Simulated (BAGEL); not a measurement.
# HF/cc-pVDZ (density fitting with qzvpp-jkfit) run of GeH4O3 (SMILES [OH][GeH]([OH])[OH])

What is the vertical ionisation energy of GeH4O3 at HF/cc-pVDZ (density fitting with qzvpp-jkfit)? 

Program for the calculation: BAGEL 1.2.2.

21 further runs of the same task are left out: 8 that didn't finish, 13 set aside as unsound or not needed.

## Step 1: Starting point

GeH4O3 has 8 atoms, charge 0, and is taken as a singlet. SMILES: `[OH][GeH]([OH])[OH]`. Geometry: relaxed at PBE0-D4/def2-TZVP. This is one conformer, not always the lowest.

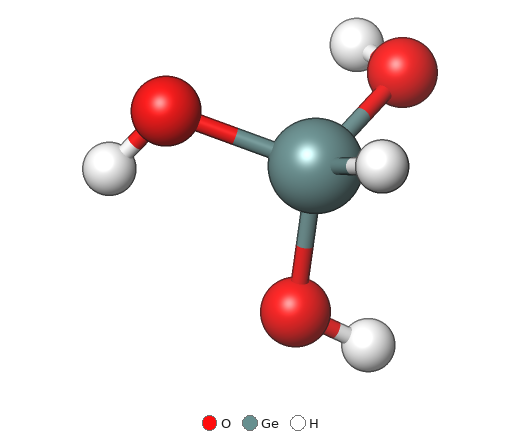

The structure, seen from a chosen angle (oxygen red, germanium teal, hydrogen white).

## Step 2: The energy at HF/cc-pVDZ (density fitting with qzvpp-jkfit)

Contents of calc.json:

```json
{ "bagel" : [

{
  "title" : "molecule",
  "basis" : "cc-pvdz.json",
  "df_basis" : "qzvpp-jkfit",
  "angstrom" : true,
  "geometry" : [
    { "atom" : "O", "xyz" : [      -0.509900,       1.381900,      -0.857300 ] },
    { "atom" : "Ge", "xyz" : [      -0.081800,       0.219700,       0.399600 ] },
    { "atom" : "O", "xyz" : [       1.454700,      -0.577700,       0.022700 ] },
    { "atom" : "O", "xyz" : [      -1.224400,      -1.120100,       0.418300 ] },
    { "atom" : "H", "xyz" : [      -0.822900,       0.956900,      -1.660100 ] },
    { "atom" : "H", "xyz" : [      -0.071800,       1.000900,       1.710800 ] },
    { "atom" : "H", "xyz" : [       2.134400,       0.027000,      -0.283400 ] },
    { "atom" : "H", "xyz" : [      -0.786000,      -1.945600,       0.193700 ] }
  ]
},

{
  "title" : "hf"
},

{
  "title" : "print",
  "file" : "orbitals.molden",
  "orbitals" : true
}

]}
```

The basis set cc-pVDZ is read from a file made from the Basis Set Exchange's data (not shown).

Launch:

```console
$ BAGEL_NUM_THREADS=1 BAGEL calc.json > calc.out
```

Standard output:

```text
* using 1 threads per process

  ===============================================================
  ===============================================================

  *** Geometry ***

  { "atom" : "O", "xyz" : [     -0.963571,      2.611413,     -1.620062 ] },
  { "atom" : "Ge", "xyz" : [     -0.154580,      0.415173,      0.755135 ] },
  { "atom" : "O", "xyz" : [      2.748985,     -1.091695,      0.042897 ] },
  { "atom" : "O", "xyz" : [     -2.313781,     -2.116682,      0.790472 ] },
  { "atom" : "H", "xyz" : [     -1.555056,      1.808279,     -3.137134 ] },
  { "atom" : "H", "xyz" : [     -0.135682,      1.891427,      3.232943 ] },
  { "atom" : "H", "xyz" : [      4.033431,      0.051023,     -0.535548 ] },
  { "atom" : "H", "xyz" : [     -1.485325,     -3.676651,      0.366040 ] },

  Number of auxiliary basis functions:      569

  Since a DF basis is specified, we compute 2- and 3-index integrals:
    o Being stored without compression. Storage requirement is 0.036 GB

  Number of basis functions:       89
  Number of electrons      :       60

    * METHOD: MOLECULE                             0.42

  *** RHF ***

  === Nuclear Repulsion ===
   325.8280090008

      * DIIS with orbital gradients will be used.

  === RHF iteration (cc-pvdz.json) ===
      0      -2301.91196087          0.02131400           0.15
      1      -2302.16556687          0.01486282           0.13
      2      -2302.33550199          0.00104028           0.13
      3      -2302.33674601          0.00015706           0.12
      4      -2302.33678282          0.00004074           0.12
      5      -2302.33678589          0.00001350           0.12
      6      -2302.33678619          0.00000549           0.12
      7      -2302.33678622          0.00000162           0.12
      8      -2302.33678623          0.00000046           0.12
      9      -2302.33678623          0.00000013           0.12
     10      -2302.33678623          0.00000006           0.18
     11      -2302.33678623          0.00000001           0.12
     12      -2302.33678623          0.00000001           0.13
    * SCF iteration converged.

    * Permanent dipole moment:
           (   -0.538106,     0.080448,     0.316478) a.u.

    * METHOD: HF                                   2.02

    * METHOD: PRINT                                0.03

  ===============================================================
```

It took 4.5 s on 1 thread of AMD EPYC 7R13 (Zen 3), shared host; peak memory 0.15 GiB.

## Step 3: The doublet cation, same level

Contents of input.json:

```json
{ "bagel" : [

{
  "title" : "molecule",
  "basis" : "cc-pvdz.json",
  "df_basis" : "qzvpp-jkfit",
  "angstrom" : "true",
  "geometry" : [
    { "atom" : "O", "xyz" : [      -0.509900,       1.381900,      -0.857300 ] },
    { "atom" : "Ge", "xyz" : [      -0.081800,       0.219700,       0.399600 ] },
    { "atom" : "O", "xyz" : [       1.454700,      -0.577700,       0.022700 ] },
    { "atom" : "O", "xyz" : [      -1.224400,      -1.120100,       0.418300 ] },
    { "atom" : "H", "xyz" : [      -0.822900,       0.956900,      -1.660100 ] },
    { "atom" : "H", "xyz" : [      -0.071800,       1.000900,       1.710800 ] },
    { "atom" : "H", "xyz" : [       2.134400,       0.027000,      -0.283400 ] },
    { "atom" : "H", "xyz" : [      -0.786000,      -1.945600,       0.193700 ] }
  ]
},

{ "title" : "uhf", "charge" : 1, "nopen" : 1 },

{ "title" : "print", "file" : "orbitals.molden", "orbitals" : "true" }

]}
```

The basis set cc-pVDZ is read from a file made from the Basis Set Exchange's data (not shown).

Launch:

```console
$ BAGEL_NUM_THREADS=1 BAGEL input.json > input.out
```

Standard output:

```text
* using 1 threads per process

  ===============================================================
  ===============================================================

  *** Geometry ***

  { "atom" : "O", "xyz" : [     -0.963571,      2.611413,     -1.620062 ] },
  { "atom" : "Ge", "xyz" : [     -0.154580,      0.415173,      0.755135 ] },
  { "atom" : "O", "xyz" : [      2.748985,     -1.091695,      0.042897 ] },
  { "atom" : "O", "xyz" : [     -2.313781,     -2.116682,      0.790472 ] },
  { "atom" : "H", "xyz" : [     -1.555056,      1.808279,     -3.137134 ] },
  { "atom" : "H", "xyz" : [     -0.135682,      1.891427,      3.232943 ] },
  { "atom" : "H", "xyz" : [      4.033431,      0.051023,     -0.535548 ] },
  { "atom" : "H", "xyz" : [     -1.485325,     -3.676651,      0.366040 ] },

  Number of auxiliary basis functions:      569

  Since a DF basis is specified, we compute 2- and 3-index integrals:
    o Being stored without compression. Storage requirement is 0.036 GB

  Number of basis functions:       89
  Number of electrons      :       60

    * METHOD: MOLECULE                             0.52

  *** Open-shell HF ***

  === Nuclear Repulsion ===
   325.8280090008

      * DIIS with orbital gradients will be used.

  === UHF iteration (cc-pvdz.json) ===
      0      -2301.45289747          0.04152529           0.27
      1      -2301.67721193          0.03410448           0.26
      2      -2301.78817790          0.02270231           0.24
      3      -2301.89712883          0.00137360           0.24
      4      -2301.89949503          0.00080851           0.24
      5      -2301.90060381          0.00078677           0.30
      6      -2301.90084315          0.00079186           0.22
      7      -2301.90017978          0.00071364           0.24
      8      -2301.89965040          0.00063098           0.26
      9      -2301.90008558          0.00058324           0.24
     10      -2301.90066628          0.00053270           0.24
     11      -2301.90221569          0.00034859           0.23
     12      -2301.90280190          0.00030453           0.22
     13      -2301.90289255          0.00027866           0.25
     14      -2301.90305866          0.00020930           0.23
     15      -2301.90321325          0.00018345           0.21
     16      -2301.90323385          0.00013063           0.23
     17      -2301.90329906          0.00011683           0.22
     18      -2301.90335256          0.00008855           0.25
     19      -2301.90342463          0.00006896           0.23
     20      -2301.90345903          0.00004942           0.23
     21      -2301.90347112          0.00004821           0.22
     22      -2301.90347534          0.00004675           0.22
     23      -2301.90348493          0.00005105           0.23
     24      -2301.90347615          0.00004439           0.26
     25      -2301.90348055          0.00004334           0.21
     26      -2301.90348451          0.00004012           0.23
     27      -2301.90349290          0.00003974           0.22
     28      -2301.90350371          0.00003562           0.23
     29      -2301.90352435          0.00003244           0.23
     30      -2301.90353389          0.00003105           0.21
     31      -2301.90354371          0.00002720           0.22
     32      -2301.90355206          0.00001866           0.23
     33      -2301.90355298          0.00001365           0.24
     34      -2301.90355368          0.00001423           0.21
     35      -2301.90355427          0.00001308           0.23
     36      -2301.90355497          0.00001523           0.25
     37      -2301.90355454          0.00001603           0.25
     38      -2301.90355479          0.00001540           0.21
     39      -2301.90355504          0.00001367           0.22
     40      -2301.90355490          0.00000935           0.24
     41      -2301.90355503          0.00000839           0.22
     42      -2301.90355524          0.00000755           0.22
     43      -2301.90355520          0.00000520           0.21
     44      -2301.90355516          0.00000428           0.22
     45      -2301.90355515          0.00000386           0.22
     46      -2301.90355527          0.00000330           0.23
     47      -2301.90355546          0.00000274           0.23
     48      -2301.90355552          0.00000236           0.23
     49      -2301.90355567          0.00000271           0.24
     50      -2301.90355567          0.00000280           0.23
     51      -2301.90355570          0.00000276           0.22
     52      -2301.90355571          0.00000265           0.22
     53      -2301.90355573          0.00000195           0.23
     54      -2301.90355574          0.00000136           0.23
     55      -2301.90355577          0.00000096           0.23
     56      -2301.90355576          0.00000081           0.23
     57      -2301.90355576          0.00000076           0.23
     58      -2301.90355577          0.00000085           0.26
     59      -2301.90355576          0.00000076           0.25
     60      -2301.90355576          0.00000075           0.22
     61      -2301.90355577          0.00000069           0.22
     62      -2301.90355577          0.00000056           0.24
     63      -2301.90355578          0.00000040           0.22
     64      -2301.90355578          0.00000030           0.23
     65      -2301.90355578          0.00000026           0.22
     66      -2301.90355578          0.00000024           0.23
     67      -2301.90355579          0.00000021           0.23
     68      -2301.90355579          0.00000020           0.23
     69      -2301.90355579          0.00000024           0.23
     70      -2301.90355579          0.00000023           0.28
     71      -2301.90355579          0.00000024           0.23
     72      -2301.90355579          0.00000025           0.25
     73      -2301.90355579          0.00000021           0.23
     74      -2301.90355579          0.00000022           0.23
     75      -2301.90355579          0.00000016           0.25
     76      -2301.90355579          0.00000010           0.24
     77      -2301.90355579          0.00000009           0.22
     78      -2301.90355579          0.00000007           0.21
     79      -2301.90355579          0.00000007           0.22
     80      -2301.90355579          0.00000006           0.22
     81      -2301.90355579          0.00000005           0.22
     82      -2301.90355579          0.00000004           0.22
     83      -2301.90355579          0.00000003           0.22
     84      -2301.90355579          0.00000001           0.23
     85      -2301.90355579          0.00000001           0.24
    * SCF iteration converged.

    * S^2 (UHF) is 0.8130

    * Permanent dipole moment:
           (   -0.718480,     0.562934,    -0.005119) a.u.

    * METHOD: UHF                                 20.28

    * METHOD: PRINT                                0.03

  ===============================================================
```

Run time: 23 s. Hardware: 1 thread of AMD EPYC 7R13 (Zen 3), shared host; peak memory 0.15 GiB.

## Step 4: What came out

Level: HF/cc-pVDZ (density fitting with qzvpp-jkfit).

| quantity | value |
| --- | --- |
| singlet GeH4O3: total energy | -2302.33679 Eh |
| singlet GeH4O3: dipole moment | 1.60 D |
| singlet GeH4O3: HOMO energy | -12.89 eV |
| singlet GeH4O3: LUMO energy | 4.22 eV |
| singlet GeH4O3: HOMO–LUMO gap | 17.11 eV |
| doublet cation: total energy | -2301.90356 Eh |
| doublet cation: ⟨S²⟩ | 0.813 |
| vertical ionisation energy (to the doublet cation) | 11.789 eV |

The vertical ionisation energy comes to 11.79 eV (1137 kJ/mol). −ε(HOMO) before ionisation, 12.89 eV, is 1.10 eV above this ionisation energy.
